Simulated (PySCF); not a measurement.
# Atomic calculation, with input and output: Se⁻

System: Se⁻, configuration 1s2 2s2 2p6 3s2 3p6 3d10 4s2 4p5, multiplicity 2.
Method: unrestricted HF, x2c-QZVPPall plus 1 even-tempered diffuse shell per l, spin-free X2C-1e, Gaussian nucleus (PySCF).

## Input
```python
from pyscf import gto, scf, dft, mp, cc
import basis_set_exchange as bse
mol = gto.M(atom="Se 0 0 0", charge=-1, spin=1, symmetry="D2h",
            basis=gto.basis.parse(bse.get_basis("x2c-QZVPPall", elements=["Se"], fmt="nwchem", augment_diffuse=1)),
            nucmod="G")
mf = scf.UHF(mol).sfx2c1e()
mf.irrep_nelec = {'Ag': (6, 6), 'B1g': (1, 1), 'B2g': (1, 1), 'B3g': (1, 1), 'B1u': (3, 3), 'B2u': (3, 3), 'B3u': (3, 2)}
mf.kernel()
```

The script is an equivalent of what the driver set up; the driver started from orbitals of its own, so the log can be shorter than this script's would be, and it computed the properties (radii, ⟨L²⟩, response) afterwards. It held the occupations shell by shell, which the script's counts by irreducible representation don't always enforce.

## Log (extracts)
```
damping factor = 0
level_shift factor = 0
DIIS = <class 'pyscf.scf.diis.CDIIS'>
diis_start_cycle = 1
diis_space = 10
diis_damp = 0
SCF conv_tol = 1e-09
SCF conv_tol_grad = None
number electrons alpha = 18  beta = 17
cycle= 1 E= -2428.18112877496  delta_E= -0.00446  |g|= 0.0251  |ddm|= 0.0455
cycle= 2 E= -2428.18173374104  delta_E= -0.000605  |g|= 0.0102  |ddm|= 0.0175
cycle= 3 E= -2428.18187032521  delta_E= -0.000137  |g|= 0.00176  |ddm|= 0.0136
cycle= 4 E= -2428.18187660405  delta_E= -6.28e-06  |g|= 0.00119  |ddm|= 0.00327
cycle= 5 E= -2428.18188019677  delta_E= -3.59e-06  |g|= 0.000556  |ddm|= 0.00307
cycle= 6 E= -2428.18188181083  delta_E= -1.61e-06  |g|= 0.000211  |ddm|= 0.00302
cycle= 7 E= -2428.18188195954  delta_E= -1.49e-07  |g|= 6.1e-05  |ddm|= 0.000977
cycle= 8 E= -2428.18188196913  delta_E= -9.59e-09  |g|= 1.35e-05  |ddm|= 0.000213
cycle= 9 E= -2428.18188196963  delta_E= -4.96e-10  |g|= 1.73e-06  |ddm|= 4.99e-05
converged SCF energy = -2428.18188196963  <S^2> = 0.76210281  2S+1 = 2.0120664
```

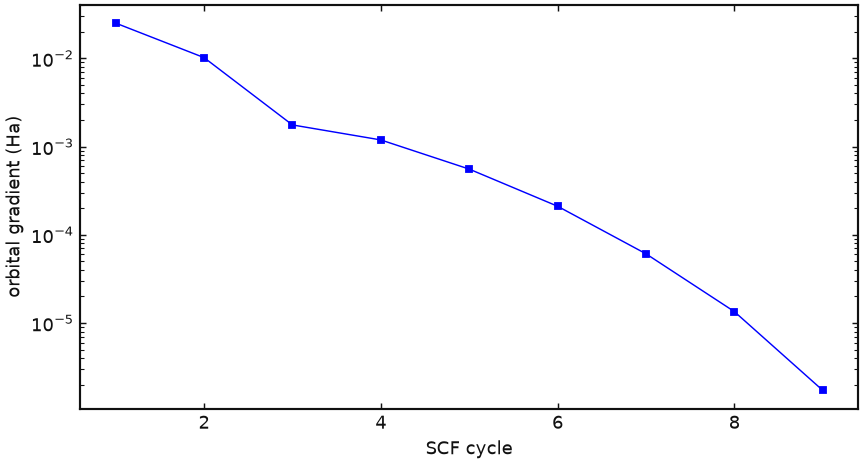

Fig. 1: Convergence: orbital gradient against the SCF cycle. The residual falls at every step. It goes from 0.025 to 1.7×10⁻⁶ in 9 steps.

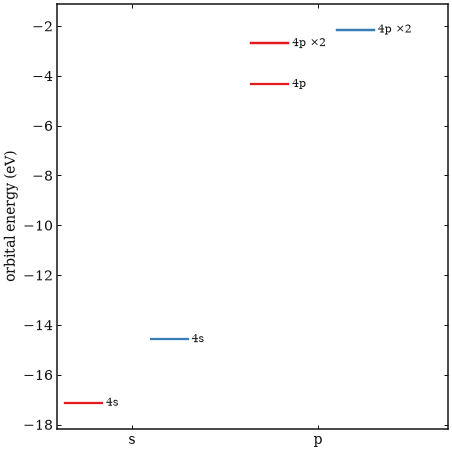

Fig. 2: Orbital energies of the mean field, from the top down to −17.1 eV, by angular momentum, α spin at the left of each column and β at the right; ×n counts the orbitals under one label. The highest filled orbital is 4p β at −2.15 eV, the lowest empty one p β at 5.18 eV.

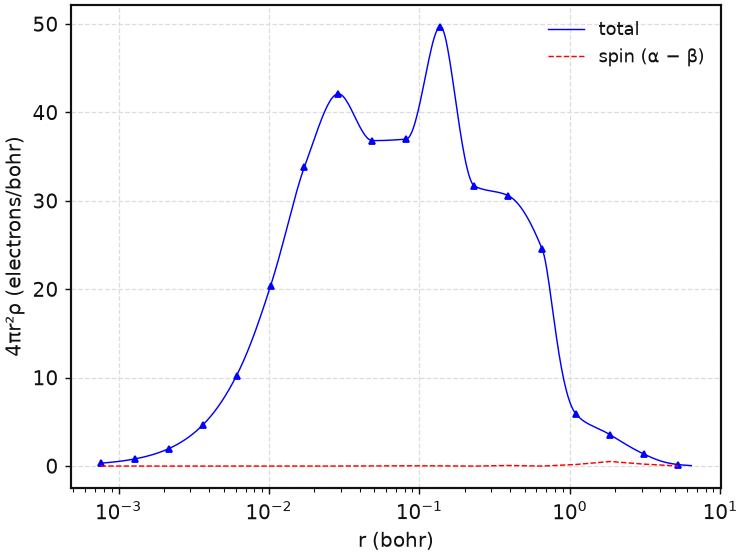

Fig. 3: Spherically averaged radial density 4πr²ρ of the mean field and its spin part; markers are the stored points, which are sparse, and the line is a monotone interpolation between them. The largest stored value is 49.7 electrons/bohr at r = 0.14 bohr. Root-mean-square radii of the shells: 2s 0.212, 3s 0.612, 3p 0.636, 3d 0.696, 4s 2.04, 4p 2.84 bohr.

## Key numbers

| quantity | value |
| --- | --- |
| outcome | converged |
| total energy | −2428.1819 hartree |
| ⟨S²⟩ | 0.762 |
| ⟨L²⟩ | 2.05 |
| SCF iterations | 9 |
| hardware | 1 CPU thread, shared host |
| CPU time | 8.7 s (integrals apart) |
